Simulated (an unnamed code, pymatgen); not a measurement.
# Mg2V2Bi: calculated diffraction lines

```cif
data_sample
_cell_length_a 4.13838
_cell_length_b 4.13838
_cell_length_c 12.13754
_cell_angle_alpha 90.0000
_cell_angle_beta 90.0000
_cell_angle_gamma 90.0000
_space_group_name_H-M_alt 'I4/mmm'
_space_group_IT_number 139
loop_
_space_group_symop_operation_xyz
  'x,y,z'
  '-x,-y,-z'
  '-y,x,z'
  'y,-x,-z'
  '-x,-y,z'
  'x,y,-z'
  'y,-x,z'
  '-y,x,-z'
  'x,-y,-z'
  '-x,y,z'
  '-y,-x,-z'
  'y,x,z'
  '-x,y,-z'
  'x,-y,z'
  'y,x,-z'
  '-y,-x,z'
  'x+1/2,y+1/2,z+1/2'
  '-x+1/2,-y+1/2,-z+1/2'
  '-y+1/2,x+1/2,z+1/2'
  'y+1/2,-x+1/2,-z+1/2'
  '-x+1/2,-y+1/2,z+1/2'
  'x+1/2,y+1/2,-z+1/2'
  'y+1/2,-x+1/2,z+1/2'
  '-y+1/2,x+1/2,-z+1/2'
  'x+1/2,-y+1/2,-z+1/2'
  '-x+1/2,y+1/2,z+1/2'
  '-y+1/2,-x+1/2,-z+1/2'
  'y+1/2,x+1/2,z+1/2'
  '-x+1/2,y+1/2,-z+1/2'
  'x+1/2,-y+1/2,z+1/2'
  'y+1/2,x+1/2,-z+1/2'
  '-y+1/2,-x+1/2,z+1/2'
loop_
_atom_site_label
_atom_site_type_symbol
_atom_site_fract_x
_atom_site_fract_y
_atom_site_fract_z
_atom_site_occupancy
  Bi1 Bi 0.000000 0.000000 0.000000 1
  V1 V 0.500000 0.500000 0.07155 1
  Mg1 Mg 0.500000 0.000000 0.250000 1
```

The structure is made up (other elements in a known structure type) and was relaxed with DFT (PBEsol) in that symmetry; it need not be stable.

Predict the lines for X-rays of λ = 0.1173 Å, 0° to 5° (lines of intensity 2 or more), with isotropic B of 0.21 Å² (Bi), 0.35 Å² (V) and 0.45 Å² (Mg).

```
2θ (°)   d (Å)      I  hkl
 1.107  6.0688   78.6  002
 1.716  3.9170   31.2  101
 2.215  3.0344   19.1  004
 2.297  2.9263   41.4  110
 2.323  2.8930   41.5  103
 2.550  2.6359  100.0  112
 3.191  2.1064   10.1  114
 3.210  2.0939   38.7  105
 3.248  2.0692   32.7  200
 3.432  1.9585   21.3  202
 3.674  1.8296   11.3  211
 3.932  1.7095   17.2  204
 3.994  1.6830   20.9  213
 4.040  1.6640    8.6  116
 4.203  1.5992   23.1  107
 4.568  1.4718   28.3  215
 4.595  1.4631   11.8  220
 4.726  1.4224    8.6  222
 4.905  1.3706    2.8  301
```

The strongest lines are 112 at 2.55°, 002 at 1.11° and 103 at 2.32°. These are simulated lines (pymatgen; kinematic powder X-ray diffraction, neutral independent atoms without anomalous dispersion, Lorentz-polarisation factor of an unpolarised beam without monochromator).

Intensity goes as |F|² × multiplicity × Lorentz-polarisation factor, with F = Σ f exp(−B s²) × Σ exp 2πi(hx + ky + lz) over the elements, s = sin θ/λ (f in electrons):

| hkl | s (Å⁻¹) | Bi: f·T × phase sum | V: f·T × phase sum | Mg: f·T × phase sum | abs F | m | LP | I |
| --- | --- | --- | --- | --- | --- | --- | --- | --- |
| 112 | 0.190 | 70.55 × (2.00) | 17.13 × (2.49) | 8.74 × (4.00) | 218.7 | 8 | 4036.5 | 100.0 |
| 114 | 0.237 | 66.42 × (2.00) | 15.51 × (-0.90) | 8.02 × (-4.00) | 86.8 | 8 | 2576.8 | 10.1 |
| 110 | 0.171 | 72.19 × (2.00) | 17.79 × (4.00) | 9.05 × (-4.00) | 179.3 | 4 | 4975.2 | 41.4 |

For 112, |F| is 89 % of what all atoms in phase would give; for 114 it is 38 %.

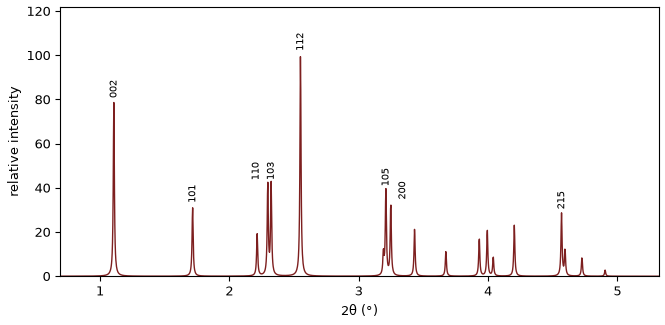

The lines, drawn with a common width; the strongest carry their indices.

Give the powder pattern for neutrons of λ = 2.52 Å, 2θ from 5° to 90° (lines of intensity 1 or more; no thermal factor).

```tsv
2θ (°)	d (Å)	I	hkl
23.966	6.0688	2.4	002
37.529	3.9170	49.2	101
49.069	3.0344	34.2	004
51.009	2.9263	1.5	110
51.638	2.8930	25.2	103
57.113	2.6359	100.0	112
73.992	2.0939	12.7	105
75.025	2.0692	33.1	200
80.085	1.9585	1.3	202
87.051	1.8296	28.1	211
```

The strongest lines are 112 at 57.11°, 101 at 37.53° and 004 at 49.07°. These are simulated lines (pymatgen; kinematic powder neutron diffraction, constant wavelength, bound coherent scattering lengths of natural elements, Lorentz factor 1/(sin² θ cos θ), nuclear scattering alone).

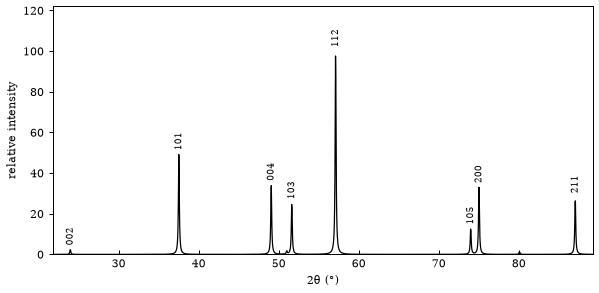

The lines, drawn with a common width; the strongest carry their indices.

Scattering powers: Bi Z = 83, b = 8.532 fm, V Z = 23, b = -0.3824 fm and Mg Z = 12, b = 5.375 fm. V scatters neutrons with a negative length.

Among the lines of one family that both lists hold, without thermal factors and against the in-phase sum, |F| of 004 gains most on going from X-rays to neutrons (I = 19.1 with X-rays, 34.2 with neutrons) and that of 110 loses most (41.4 and 1.5); the two scales and wavelengths differ, so compare d, not 2θ.

What the underlying runs cost (Mg2V2Bi), all on 4 threads of Intel Xeon 6975P-C (Granite Rapids), shared host:

| program | run | level | atoms | k-mesh | cutoff | wall time |
| --- | --- | --- | --- | --- | --- | --- |
| pymatgen | X-ray powder pattern | – | – | – | – | 1.2 s |
| pymatgen | neutron powder pattern | – | – | – | – | 1 s |
| unnamed code | cell relaxation | PBEsol, spin-polarised | 5 | 9×9×9 | 420 eV | 1.8 min |

[Logs are printed without paths, hosts, clocks, repeated set-up lines and the standing remarks that a program may print on its own settings, such as how far it seeks lower states.]

[A formula made up here can match a known compound.]
